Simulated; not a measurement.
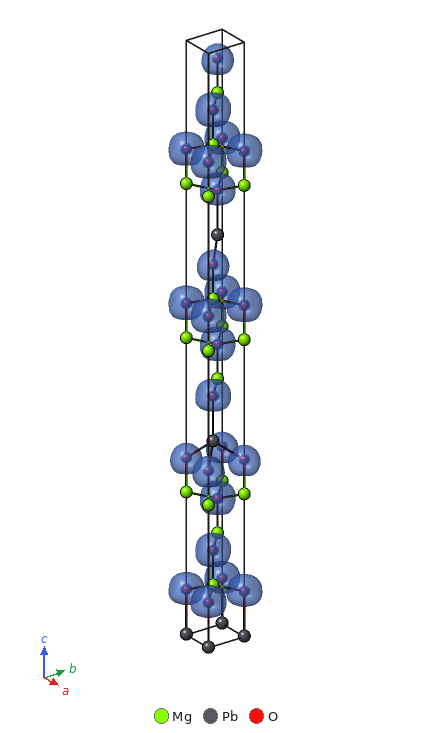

*Mg₃PbO₄. Isosurface of the ELF at 0.65 (blue), seen slightly off an axis. Core shells and regions of very low density are left out. Sticks mark near contacts.*

Space group R3m; a cell that goes back to a database of computed crystals (as listed there, or changed since), not necessarily the ambient phase; started from the Mn3CdTe4-160 prototype, which need not be the ambient phase.

These are results of DFT, r2SCAN+rVV10, plane waves, PAW, not measurements.

Describe the localisation domains.

Answer. The surface consists of twelve regions wrapped around O (the valence shell of each), counted in one cell of 24 atoms. Regions shared between cells count once. Along the contacts the grid gives the following. Mg–O (1.99 Å): the ELF peaks at about 0.85 in the valence shell of O, 0.7 Å from its nucleus, and is about 0.35 at the midpoint (a largely ionic contact). Pb–O (2.30 Å): the ELF peaks at about 0.80 in the valence shell of O, 0.6 Å from its nucleus, and drops to about 0.20 between the two atoms.

The r2SCAN+rVV10 single point behind this (8 atoms in its input) took 66 s of wall time on 4 threads of AMD EPYC (Zen 3), with a peak memory of 1 GiB. Command: `dft run input.yaml --threads 4 --pin off --max-ram 4608MiB --backend cpu --events-out ev --progress --plain --runs-dir out`. The host was shared, so the time is rough. The program was a development build.
